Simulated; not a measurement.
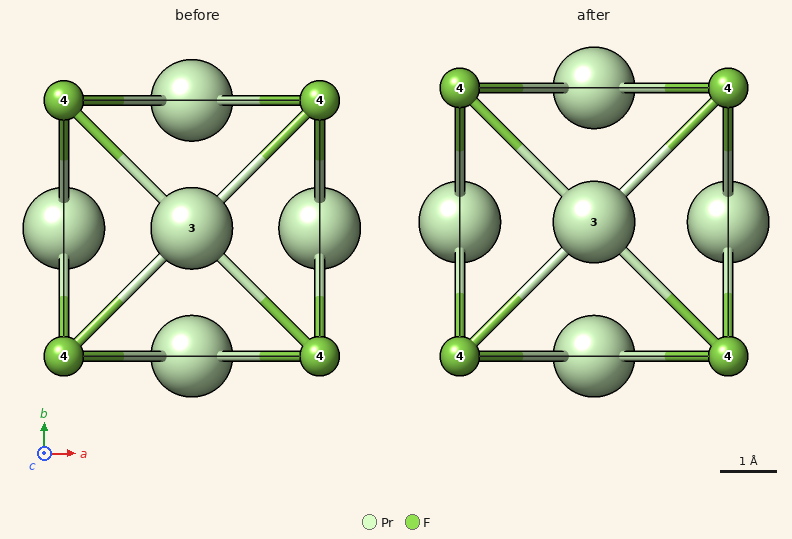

The structure of a crystal of Pr$_{3}$F (a generated structure, set up in Pm-3m) (coarse preliminary run) before (left) and after (right) a relaxation, at one scale.

Style: ball-and-stick. Shown: the cell of the calculation, along the c axis.

Computed with an electronic-structure code, DFT PBE, scalar-relativistic, plane waves, PAW; 4f electrons in the core of a trivalent norm-conserving potential.

Input file:
```yaml
crystal:
  lattice:
    - [4.61000988, 0.0, 0.0]
    - [0.0, 4.61000988, 0.0]
    - [0.0, 0.0, 4.61000988]
  atoms:
    - { symbol: Pr, position: [0.0, 0.5, 0.5] }
    - { symbol: Pr, position: [0.5, 0.0, 0.5] }
    - { symbol: Pr, position: [0.5, 0.5, 0.0] }
    - { symbol: F, position: [0.0, 0.0, 0.0] }
basis:
  ecutwfc: 660
kpoints:
  mp_grid: { grid: [4, 4, 4] }
hamiltonian:
  xc: pbe
  pseudopotentials:
    kind: paw
    paw: { Pr: "pseudopotentials/pbe/nc/lanthanide_3plus/Pr.nc.paw" }
scf:
  occupations: { method: gaussian, width: 0.1 }
  lower_state_search: "off"
output:
  forces: true
  stress: true
  eigenvalues: true
relax:
  adjacent_minimum: "off"
  f_tol: 0.04
  max_steps: 70
  cell: { stress_tol: 0.4 }
```

Command:
```bash
dft run input.yaml --threads 1 --pin off --max-ram 2560MiB --backend cpu --events-out ev --progress --plain --runs-dir out
```

### What changed between the two?

The atoms keep their places relative to the cell (all moves are under 0.005 Å). The volume changes by +15.3 %, with a = b = c 4.610 → 4.835 Å (+4.9 %). Some distances before and after: Pr1–Pr2 3.260 → 3.419 Å, Pr1–F4 3.260 → 3.419 Å. The space group stays Pm-3m (No. 221). The energy falls by 0.251 eV per cell of the calculation in 1 accepted move (2 points after the start). All forces vanish by symmetry, so only the cell relaxes. The pressure goes from 6.17 to −0.09 GPa. At 1 point the geometry stayed and the basis and grid were re-selected for the new cell (energy shift of 0.9 meV per cell of the calculation at most each time).

Run time: the PBE cell relaxation behind this (4 atoms in its input) took 27 s (wall time) on one thread of Intel Xeon at 2.5 GHz (Skylake/Cascade Lake), with a peak memory of 0.41 GiB. The host was shared with other jobs. The program was a development build.
